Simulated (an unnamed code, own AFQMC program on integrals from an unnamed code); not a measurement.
# The indium atom (doublet): quantum Monte Carlo beside coupled cluster, def2-SVP, part 2 of 2

unnamed code, Gaussian basis, and an in-house AFQMC program on its integrals; all values are calculated; def2-SVP, frozen cores.

## Step 12: Phaseless AFQMC, CISD trial on UHF

It reads the integrals that the CCSD(T) run on this determinant wrote.

The run is started by

```bash
$ afqmc ham --method phaseless --trial cisd --walkers 4000 --populations 20 --least-time 60 --time-step 0.005 --steps-per-block 50 --equilibration-blocks 28 --max-blocks 4000 --target-error 7e-05 --factor-cut 1e-05 --start spin_pure --seed 5652 --release-times 0.24,0.5,1,1.5 --release-step 0.02 --release-every 3 --taylor-order 6
```

Log:

```text
orbitals 17  electrons 2 1  factors 104 of 153
reference energy -189.20633604 Eh
CCSD correlation -0.03787296 Eh in 8 cycles, weight of the determinant in the CISD state 0.9487
energy of the start -189.244197 Eh
 block  time / (1/Eh)  mean weight  energy / Eh
     1     0.250  1.0000  -189.244217
     2     0.500  1.0000  -189.244257
     3     0.750  1.0000  -189.244306
     4     1.000  1.0000  -189.244360
     5     1.250  1.0000  -189.244412
     6     1.500  1.0000  -189.244460
     7     1.750  1.0000  -189.244506
     8     2.000  1.0000  -189.244552
     9     2.250  1.0000  -189.244580
    10     2.500  0.9999  -189.244620
    11     2.750  1.0000  -189.244648
    12     3.000  1.0000  -189.244662
    13     3.250  1.0000  -189.244701
    14     3.500  1.0001  -189.244724
    15     3.750  0.9999  -189.244751
    16     4.000  1.0000  -189.244747
    17     4.250  1.0000  -189.244726
    18     4.500  1.0000  -189.244730
    19     4.750  1.0000  -189.244734
    20     5.000  1.0000  -189.244757
    21     5.250  1.0000  -189.244740
    22     5.500  1.0000  -189.244749
    23     5.750  1.0000  -189.244735
    24     6.000  0.9999  -189.244719
    25     6.250  1.0000  -189.244713
    26     6.500  1.0000  -189.244742
    27     6.750  1.0000  -189.244714
    28     7.000  1.0000  -189.244733
    29     7.250  0.9999  -189.244759
    30     7.500  1.0001  -189.244746
    31     7.750  1.0000  -189.244709
    32     8.000  1.0000  -189.244723
    33     8.250  0.9998  -189.244740
    34     8.500  1.0001  -189.244737
    35     8.750  0.9999  -189.244811
    36     9.000  1.0000  -189.244736
    37     9.250  1.0000  -189.244700
    38     9.500  1.0001  -189.244705
    39     9.750  1.0000  -189.244678
    40    10.000  1.0000  -189.244738
    41    10.250  1.0000  -189.244721
    42    10.500  1.0000  -189.244740
    43    10.750  0.9997  -189.244721
    44    11.000  1.0000  -189.244790
    45    11.250  1.0000  -189.244777
    46    11.500  0.9998  -189.244819
    47    11.750  1.0000  -189.244799
    48    12.000  1.0001  -189.244792
    49    12.250  0.9999  -189.244755
    50    12.500  1.0000  -189.244765
    51    12.750  1.0000  -189.244794
    52    13.000  1.0001  -189.244731
    53    13.250  1.0000  -189.244723
    54    13.500  1.0000  -189.244778
    55    13.750  0.9999  -189.244816
    56    14.000  1.0000  -189.244777
    57    14.250  1.0000  -189.244779
    58    14.500  1.0000  -189.244886
    59    14.750  1.0000  -189.244845
    60    15.000  0.9999  -189.244778
    61    15.250  1.0000  -189.244751
    62    15.500  1.0000  -189.244781
    63    15.750  1.0000  -189.244780
    64    16.000  1.0000  -189.244784
    65    16.250  0.9998  -189.244718
    66    16.500  1.0000  -189.244728
    67    16.750  1.0000  -189.244724
    68    17.000  0.9999  -189.244731
    69    17.250  1.0000  -189.244694
    70    17.500  0.9999  -189.244750
    71    17.750  0.9998  -189.244716
    72    18.000  1.0000  -189.244755
    73    18.250  1.0000  -189.244763
    74    18.500  1.0000  -189.244747
    75    18.750  1.0001  -189.244794
    76    19.000  1.0000  -189.244856
    77    19.250  1.0000  -189.244813
    78    19.500  1.0000  -189.244717
error from the spread of 20 populations
released: time / (1/Eh)  energy / Eh  error  mean overlap
  0.24  -189.244770  0.000011  0.9984
  0.50  -189.244774  0.000009  0.9990
  1.00  -189.244782  0.000008  0.9980
  1.50  -189.244795  0.000006  0.9972
energy -189.244759 +/- 0.000011 Eh
```

Hardware: 1 × NVIDIA H100 80GB HBM3 with 2 threads of AMD EPYC 7R13 (Zen 3), shared host.

Energy -5149.6122 ± 0.0003 eV. Caveats: constraint bias not in the error.

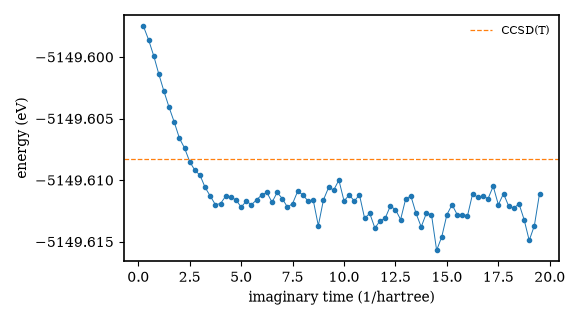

Block energies along the walk.

## Step 13: Free-projection AFQMC, CISD trial on UHF

It reads the integrals that the CCSD(T) run on this determinant wrote.

The run is started by

```bash
$ afqmc ham --method free --trial cisd --walkers 4000 --time-step 0.03 --max-blocks 4000 --target-error 0.00013 --factor-cut 1e-05 --seed 1995 --times 0,0.3,0.6,1.2,1.8,2.4,3.6,4.8,6 --taylor-order 8
```

Log:

```text
orbitals 17  electrons 2 1  factors 104 of 153
reference energy -189.20633604 Eh
CCSD correlation -0.03787296 Eh in 8 cycles, weight of the determinant in the CISD state 0.9487
repeat  energy at the last time / Eh  error
    10  -189.244788  0.000005
    20  -189.244791  0.000004
    30  -189.244797  0.000004
time / (1/Eh)  energy / Eh  error  mean overlap
  0.00  -189.244208  0.000000  1.0539
  0.30  -189.244406  0.000001  1.0542
  0.60  -189.244534  0.000002  1.0545
  1.20  -189.244676  0.000002  1.0545
  1.80  -189.244737  0.000002  1.0552
  2.40  -189.244772  0.000003  1.0545
  3.60  -189.244791  0.000003  1.0545
  4.80  -189.244797  0.000004  1.0556
  6.00  -189.244796  0.000004  1.0560
energy -189.244796 +/- 0.000004 Eh
```

Energy -5149.6132 ± 0.0001 eV. Caveats: remainder of the start not in the error.

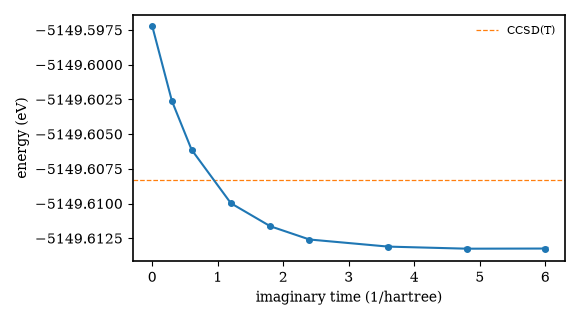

Energy against projection time, with error bars.

## Step 14: All levels side by side

The full CI on restricted orbitals is not used as the yardstick for these unrestricted rows.

On the UHF determinant, counted from CCSD(T) (a yardstick, not exact):

```
                                                     level  energy (eV)  from CCSD(T) (kJ/mol)  statistical error (kJ/mol)
                                                        HF   -5148.5667                 +100.5                                  
                                                       MP2   -5149.2585                  +33.7                                  
                                                      CCSD   -5149.5973                   +1.1                                  
                                                   CCSD(T)   -5149.6083                    0.0                                  
     Phaseless AFQMC, CISD trial, step 0.005, 4000 walkers   -5149.6122                   -0.4                         0.0
Free-projection AFQMC, CISD trial, step 0.03, 4000 walkers   -5149.6132                   -0.5                         0.0
```

The functionals' totals stand on their own zeros and serve differences with other points: PBE -5173.210 eV; r2SCAN -5174.970 eV; PBE0 -5173.143 eV; B3LYP -5175.107 eV; wB97M-V -5171.686 eV; B2PLYP -5165.472 eV.

## Step 15: Results

The summary covers parts 1 to 2.

```
                                             quantity              value
      Phaseless AFQMC, CISD trial on UHF from CCSD(T)  -0.4 ± 0.0 kJ/mol
Free-projection AFQMC, CISD trial on UHF from CCSD(T)  -0.5 ± 0.0 kJ/mol
```

In words: On UHF the phaseless walk with the CISD trial lies -0.4 kJ/mol from CCSD(T), 13 times its error bar. Free projection has no constraint; at the last time it gives -0.5 ± 0.0 kJ/mol, and from a start that isn't spin pure other spins can mix in. Error bars are statistical and leave out the constraint, the time step and what remains of the start. In carries a core potential, and spin-orbit coupling is left out.
